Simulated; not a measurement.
# C3H6Si: molecular dynamics, part 2 of 2

Aim: follow the molecule's vibrations and see whether its bonds hold. The start is relaxed first. Runs: 40 steps of 3 fs under a Langevin thermostat at 700 K; 150 steps of 0.5 fs at constant energy, with velocities drawn for 1000 K. SMILES of the start: [SiH3]C1=CC1.

RKS B3LYP/6-31G*. Earlier steps stand in the parts before.

## 5. Run 2

150 steps of 0.5 fs at constant energy, with velocities drawn for 1000 K, from the relaxed start.

input.yaml

```yaml
crystal:
  periodic: [false, false, false]
  atoms:
    - { symbol: Si, position_ang: [-0.982273, 0.988903, -0.923653] }
    - { symbol: C, position_ang: [0.02251, -0.237633, 0.014885] }
    - { symbol: C, position_ang: [0.358623, -1.457339, 0.332458] }
    - { symbol: C, position_ang: [1.141834, -0.41961, 1.054328] }
    - { symbol: H, position_ang: [-1.953262, 0.302251, -1.816414] }
    - { symbol: H, position_ang: [-1.724007, 1.862326, 0.024773] }
    - { symbol: H, position_ang: [-0.087884, 1.848287, -1.744729] }
    - { symbol: H, position_ang: [0.197044, -2.516378, 0.187357] }
    - { symbol: H, position_ang: [0.933561, -0.20788, 2.106973] }
    - { symbol: H, position_ang: [2.176954, -0.214125, 0.767023] }
basis:
  gaussian: { orbitals: "6-31G*" }
hamiltonian:
  xc: b3lyp
md:
  timestep: 0.5
  n_steps: 150
  ensemble: nve
  temperature: 1000.0
  initial_velocities: maxwell_boltzmann
  seed: 233156
scf:
  lower_state_search: "off"
```

On the command line:

```
$ dft run input.yaml --threads 1 --pin off --max-ram 2048MiB --backend cpu --events-out ev --progress --plain --runs-dir out
```

Standard output, cut to the lines that bear on the results:

```text
Warning: RAYON_NUM_THREADS=1 ignored (pool sized by the plan → 1); use --threads N
[...]
Functional definition: B3LYP
[...]
868 factors; integrals over basis functions are off by at most 4.3e-4 eV
[...]
mean field -11083.91725694 eV, -407.3264462435 hartree, gradient 7.3e-6 eV, S^2 0.000000; 0 other end points of the search recorded, 0 dependent functions left out
[...]
reference -11083.91748663 eV, -407.3264546844 hartree; 19, 19 occupied and 57, 57 virtual orbitals, 868 factors
md step     0: t =     0.00 fs  T =  1000.0 K  F+E_penalty+E_count = -11083.91725694 eV  E_kin = 1.034080 eV  conserved = -11082.88317695 eV  (13 SCF iters)
[...]
md step    18: t =     9.00 fs  T =   419.1 K  F+E_penalty+E_count = -11083.30846696 eV  E_kin = 0.433358 eV  conserved = -11082.87510907 eV  (22 SCF iters)
[...]
md step    36: t =    18.00 fs  T =   501.4 K  F+E_penalty+E_count = -11083.39418134 eV  E_kin = 0.518451 eV  conserved = -11082.87573037 eV  (21 SCF iters)
[...]
md step    54: t =    27.00 fs  T =   460.6 K  F+E_penalty+E_count = -11083.35566715 eV  E_kin = 0.476250 eV  conserved = -11082.87941705 eV  (22 SCF iters)
[...]
md step    72: t =    36.00 fs  T =   448.5 K  F+E_penalty+E_count = -11083.34106563 eV  E_kin = 0.463750 eV  conserved = -11082.87731533 eV  (21 SCF iters)
md step    73: t =    36.50 fs  T =   543.5 K  F+E_penalty+E_count = -11083.44128492 eV  E_kin = 0.562040 eV  conserved = -11082.87924485 eV  (20 SCF iters)
md step    74: t =    37.00 fs  T =   607.6 K  F+E_penalty+E_count = -11083.50901565 eV  E_kin = 0.628327 eV  conserved = -11082.88068883 eV  (21 SCF iters)
```

## 6. The output, continued: dynamics from the start

The log, continued, cut to the lines that bear on the results:

```text
md step    75: t =    37.50 fs  T =   621.0 K  F+E_penalty+E_count = -11083.52327796 eV  E_kin = 0.642207 eV  conserved = -11082.88107083 eV  (21 SCF iters)
[...]
md step    94: t =    47.00 fs  T =   467.9 K  F+E_penalty+E_count = -11083.36262047 eV  E_kin = 0.483816 eV  conserved = -11082.87880415 eV  (21 SCF iters)
[...]
md step   113: t =    56.50 fs  T =   397.5 K  F+E_penalty+E_count = -11083.28622645 eV  E_kin = 0.411009 eV  conserved = -11082.87521742 eV  (21 SCF iters)
[...]
md step   132: t =    66.00 fs  T =   438.3 K  F+E_penalty+E_count = -11083.32923674 eV  E_kin = 0.453269 eV  conserved = -11082.87596757 eV  (21 SCF iters)
[...]
md step   149: t =    74.50 fs  T =   671.4 K  F+E_penalty+E_count = -11083.57192661 eV  E_kin = 0.694303 eV  conserved = -11082.87762362 eV  (21 SCF iters)
[...]
Atom 1 at     0.037586    -0.174270     0.080833 Å, force     0.122264     0.921224    -0.640941 eV/Å
Atom 2 at     0.327274    -1.413763     0.284733 Å, force    -0.454129    -3.581003     0.632906 eV/Å
Atom 3 at     1.181174    -0.469040     1.082704 Å, force     0.347442    -0.175696    -1.581974 eV/Å
Atom 4 at    -1.858385     0.098376    -1.759440 Å, force     0.074254     0.136807    -0.331797 eV/Å
Atom 5 at    -1.897968     1.768385    -0.094872 Å, force    -0.094996     0.273247     0.196460 eV/Å
Atom 6 at    -0.089825     1.898784    -1.682186 Å, force    -0.115604    -0.010298    -0.209164 eV/Å
Atom 7 at     0.044102    -2.557570     0.102730 Å, force     0.731209     2.804597     0.376568 eV/Å
Atom 8 at     0.994100    -0.200401     2.092118 Å, force    -0.242234    -0.155706     1.199343 eV/Å
Atom 9 at     2.247727    -0.358571     0.800224 Å, force    -0.516380     0.161761    -0.026621 eV/Å
Dipole moment:    -0.018312    -0.072228    -0.038856 e Å
Checks for a lower state left out: stability, starts, cluster_reference, orbital_swaps, neighbouring_geometries, increment
```

Run time: 5.6 min. Hardware: 1 thread of Arm Neoverse V2, shared host; peak memory 0.13 GiB.

## 7. Frames and traces

One step in 11; energies are changes from step 0:

| time (fs) | T (K) | potential energy change (meV/atom) | total energy change (meV/atom) |
| --- | --- | --- | --- |
| 0.0 | 1000 | 0.0 | 0.00 |
| 5.5 | 644 | 37.2 | 0.36 |
| 11.0 | 599 | 41.7 | 0.30 |
| 16.5 | 784 | 22.5 | 0.17 |
| 22.0 | 639 | 37.7 | 0.35 |
| 27.5 | 457 | 56.6 | 0.38 |
| 33.0 | 420 | 60.5 | 0.61 |
| 38.5 | 503 | 51.9 | 0.52 |
| 44.0 | 373 | 65.4 | 0.58 |
| 49.5 | 304 | 72.9 | 0.87 |
| 55.0 | 426 | 60.0 | 0.69 |
| 60.5 | 472 | 55.2 | 0.62 |
| 66.0 | 438 | 58.8 | 0.72 |
| 71.5 | 553 | 46.7 | 0.51 |
| 75.0 | 690 | 32.6 | 0.47 |

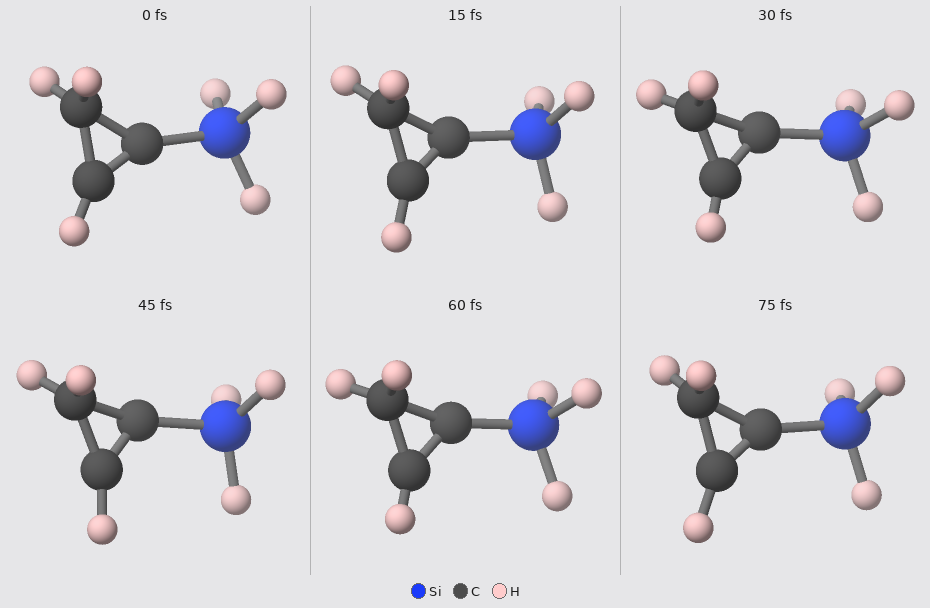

Six frames of the run, seen from a chosen angle. Sticks join atoms within a bonding distance in each frame.

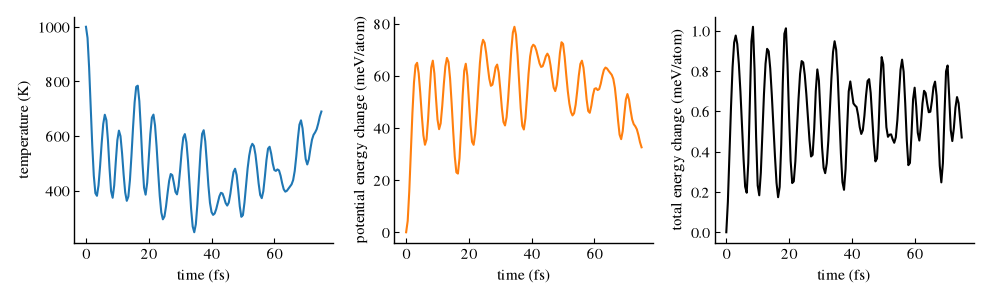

Traces against time; each panel has its own scale.

## 8. Positions and forces

Extended XYZ, with forces in eV/Å:

```xyz
10
time_fs=9.5 T=505 dE=0.5161
Si   -0.994    0.982   -0.946   -0.266    0.044    2.168
C     0.044   -0.176    0.096   -0.185   -0.740   -0.203
C     0.345   -1.451    0.284    0.031    3.833    1.148
C     1.164   -0.462    1.088    1.759   -0.412   -3.913
H    -1.895    0.101   -1.655   -0.350   -0.268   -0.854
H    -1.923    1.916   -0.126    0.737   -0.525   -0.428
H    -0.014    1.778   -1.645    0.249    0.536   -0.825
H     0.059   -2.397    0.020   -0.380   -2.480   -0.391
H     1.072   -0.162    2.064   -0.647    0.118    2.799
H     2.221   -0.288    0.712   -0.948   -0.105    0.499
10
time_fs=19.0 T=385 dE=0.6462
Si   -1.001    0.967   -0.940    1.202   -1.102   -2.236
C     0.041   -0.120    0.153   -0.058   -0.271   -0.244
C     0.304   -1.400    0.268    1.370    4.537    1.332
C     1.210   -0.497    1.078    1.264   -0.216   -3.393
H    -1.810   -0.049   -1.856    0.640    1.034    0.860
H    -1.887    1.881   -0.299   -0.771    0.710    0.704
H    -0.060    1.820   -1.887   -0.822   -0.737    0.844
H     0.103   -2.335    0.005   -0.833   -3.964   -1.152
H     1.039   -0.493    2.084   -0.253    0.316    2.962
H     2.312   -0.306    0.778   -1.740   -0.309    0.324
10
time_fs=28.0 T=428 dE=0.5968
Si   -0.994    0.944   -0.952   -0.707    1.244    1.351
C     0.024   -0.055    0.184    0.803   -1.677    0.467
C     0.297   -1.350    0.266    0.663    3.514    0.470
C     1.220   -0.548    1.073    1.024    0.526   -0.153
H    -1.659    0.077   -1.852   -1.035   -1.188   -0.574
H    -1.960    1.916   -0.270    0.392   -0.568   -0.205
H    -0.283    1.720   -1.911    1.114    0.928   -0.558
H     0.141   -2.303   -0.025   -0.746   -3.041   -1.121
H     1.116   -0.676    2.154   -0.011    0.636    0.075
H     2.305   -0.337    0.761   -1.500   -0.374    0.248
10
time_fs=37.5 T=621 dE=0.3940
Si   -0.994    0.939   -0.966   -0.374    0.311    0.283
C     0.036   -0.041    0.228    0.163   -0.344   -0.583
C     0.297   -1.323    0.239   -0.380    0.633    0.924
C     1.221   -0.578    1.091    0.763    1.264    0.571
H    -1.796   -0.074   -1.776    0.430    0.435    0.230
H    -1.998    1.789   -0.214    0.341   -0.137   -0.330
H    -0.151    1.827   -1.864   -0.317   -0.343    0.293
H     0.041   -2.250   -0.171   -0.263   -1.373   -0.467
H     1.195   -0.448    2.232   -0.165   -0.538   -1.592
H     2.225   -0.433    0.645   -0.200    0.091    0.671
10
time_fs=47.0 T=468 dE=0.5546
Si   -0.998    0.939   -0.966    1.093   -0.799   -0.184
C     0.055   -0.047    0.230   -0.040   -0.236   -0.959
C     0.263   -1.341    0.234    0.476   -0.244    0.224
C     1.245   -0.544    1.076   -2.184   -0.182    2.211
H    -1.817   -0.156   -1.691    0.693    0.829    0.062
H    -1.963    1.729   -0.267   -0.758    0.834    0.476
H    -0.055    1.867   -1.761   -0.759   -0.638    0.132
H    -0.029   -2.283   -0.269    0.362    0.602    0.653
H     1.087   -0.463    2.240    0.389   -0.376   -2.108
H     2.271   -0.418    0.807    0.729    0.208   -0.508
10
time_fs=56.0 T=372 dE=0.6579
Si   -0.989    0.936   -0.944   -0.738    1.299    1.809
C     0.067   -0.064    0.175   -0.635    0.476   -0.178
C     0.265   -1.341    0.262    0.371   -3.019   -1.273
C     1.219   -0.518    1.056   -3.037   -1.159    3.057
H    -1.633   -0.002   -1.783   -0.907   -1.051   -0.797
H    -2.031    1.893   -0.284    0.727   -0.785   -0.314
H    -0.204    1.750   -1.801    0.910    0.916   -0.790
H     0.019   -2.402   -0.159    0.462    2.243    0.952
H     1.052   -0.640    2.195    0.384    0.763   -1.533
H     2.203   -0.341    0.820    2.463    0.316   -0.933
10
time_fs=65.5 T=423 dE=0.6036
Si   -0.986    0.952   -0.918    0.035    0.189   -3.116
C     0.052   -0.091    0.115   -0.144   -0.783    0.355
C     0.313   -1.363    0.271   -1.455   -3.538   -0.686
C     1.171   -0.520    1.070   -0.285    0.805    1.321
H    -1.680   -0.003   -1.961    0.259    0.666    1.109
H    -1.948    1.847   -0.280   -0.276    0.151    0.411
H    -0.162    1.817   -1.937   -0.409   -0.460    1.053
H     0.043   -2.498    0.032    0.611    2.824    0.431
H     1.106   -0.401    2.177   -0.242   -0.127   -0.666
H     2.129   -0.345    0.688    1.906    0.275   -0.212
10
time_fs=75.0 T=690 dE=0.3258
Si   -0.989    0.980   -0.941    0.148   -0.375    0.385
C     0.038   -0.174    0.081    0.122    0.921   -0.641
C     0.327   -1.414    0.285   -0.454   -3.581    0.633
C     1.181   -0.469    1.083    0.347   -0.176   -1.582
H    -1.858    0.098   -1.759    0.074    0.137   -0.332
H    -1.898    1.768   -0.095   -0.095    0.273    0.197
H    -0.090    1.899   -1.682   -0.116   -0.010   -0.209
H     0.044   -2.558    0.103    0.731    2.805    0.377
H     0.994   -0.200    2.092   -0.242   -0.156    1.199
H     2.248   -0.359    0.800   -0.516    0.162   -0.027
```

Reading of run 2. The temperature starts at 1000 K and averages 470 K in the second half, where it ranges from 304 to 690 K. About half is expected from a start at a minimum: kinetic energy passes into potential energy until both shares match. The total energy strays from its start by at most 1.02 meV/atom, 2.0 % of the mean kinetic energy, fair for a step of 0.5 fs. No bond forms or breaks.

## 9. Summary of results

This closing draws on all 2 parts.

| quantity | value |
| --- | --- |
| relaxation of the start | 8 moves, 0.941 eV lower |
| run 1: length | 40 steps of 3 fs |
| run 1: temperature, first and last step | 630 and 322285 K |
| run 1: temperature, second half | mean 361815 K, from 257272 to 486265 K |
| run 1: potential energy, second half | +3299 meV/atom from this run's first step |
| run 1: bonds formed or broken | 8 |
| run 2: length | 150 steps of 0.5 fs |
| run 2: temperature, first and last step | 1000 and 690 K |
| run 2: temperature, second half | mean 470 K, from 304 to 690 K |
| run 2: potential energy, second half | +55 meV/atom from this run's first step |
| run 2: largest change of the total energy | 1.02 meV/atom |
| run 2: bonds formed or broken | 0 |

Mean temperatures of the second halves: none that means anything (unstable run), 470 K. Bonds changed in run 1 (an artefact of the unstable or too long step). 75 fs on 10 atoms is far too short and small for converged averages. The nuclei move classically, without zero-point motion, which matters most for hydrogen.
